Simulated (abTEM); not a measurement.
# Atom columns of Ni₃Sn along [001]: a STEM simulation

Ni₃Sn in the cubic space group Pm3̄m, with a = 3.736 Å. Multislice simulation (abTEM) with 200 keV electrons focused to a probe of 25 mrad half-angle, through 30 Å of crystal along [001], with the atoms at rest. The potential is that of free atoms plus the change by bonding from a density by PBE in GPAW (a 450 eV cutoff and 6 × 6 × 6 k-points).

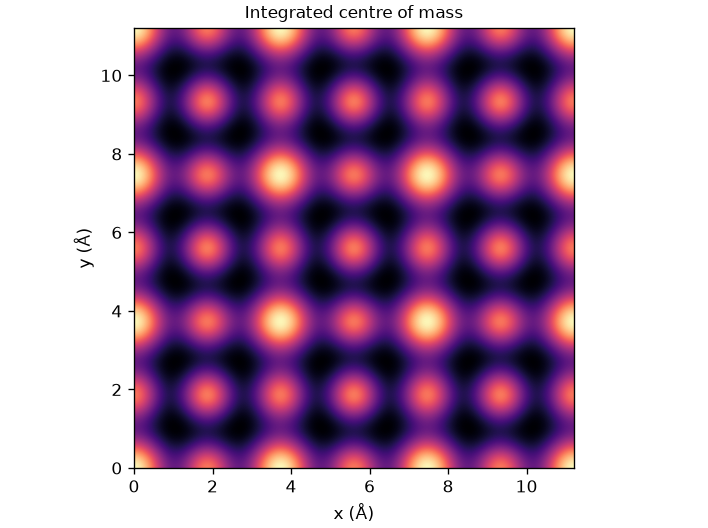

The integrated centre-of-mass signal is built from the deflection of the beam and is bright on the atoms; here the Sn column is the brightest and Ni the faintest of the columns.

The structure is taken as given: this run doesn't tell whether it is the form that the compound takes at room conditions.

The run (abTEM, STEM image, Ni3Sn) took 22 s on 1 thread of Arm Neoverse N1, shared host.
